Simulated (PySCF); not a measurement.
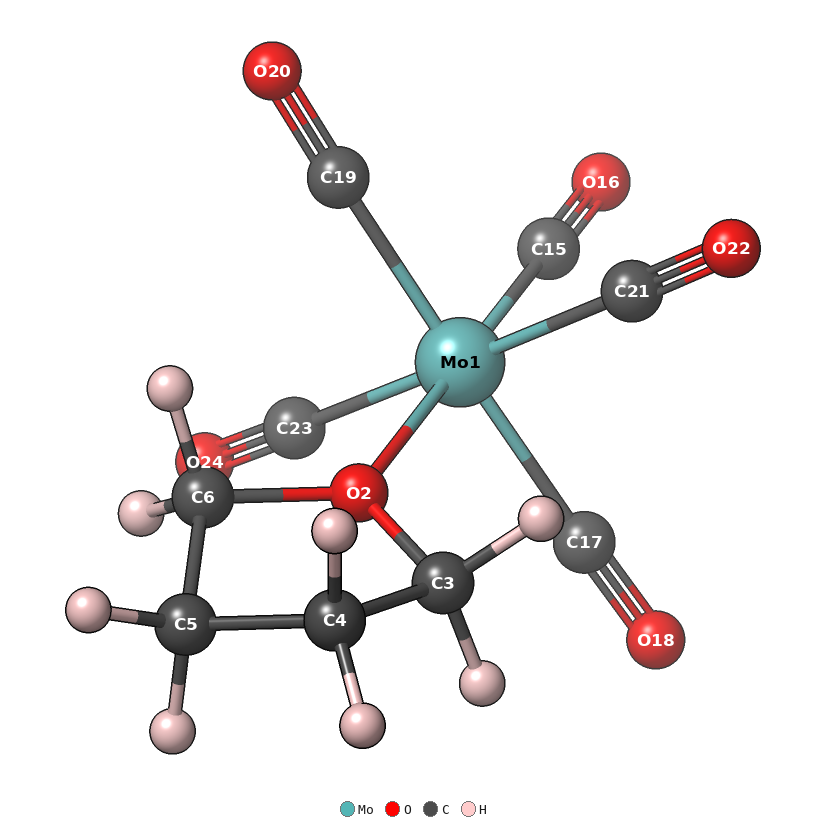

Depth is shown by fading: the farther an atom, the more it takes the colour of the background. The species is neutral and a spin singlet. The geometry was computed by an optimisation with PBE0-D3(BJ)/def2-SVP. No frequency run is at hand to confirm it as a minimum.

Q: How is the 5-membered ring O2–C3–C4–C5–C6 puckered?

A: It is a twist (half-chair). The Cremer–Pople amplitude Q is 0.38 Å.

Q: Give the torsion angles round the ring, beginning with the bond from its second to its third atom.

A: 31°, −38°, 31°, −12°, −12°.

Time and hardware: the PBE0-D3(BJ)/def2-SVP geometry optimisation behind this (24 atoms in its input) needed 12 min on 2 threads of Intel Xeon 6975P-C, with a peak memory of 2.5 GiB. The host was shared with other jobs.
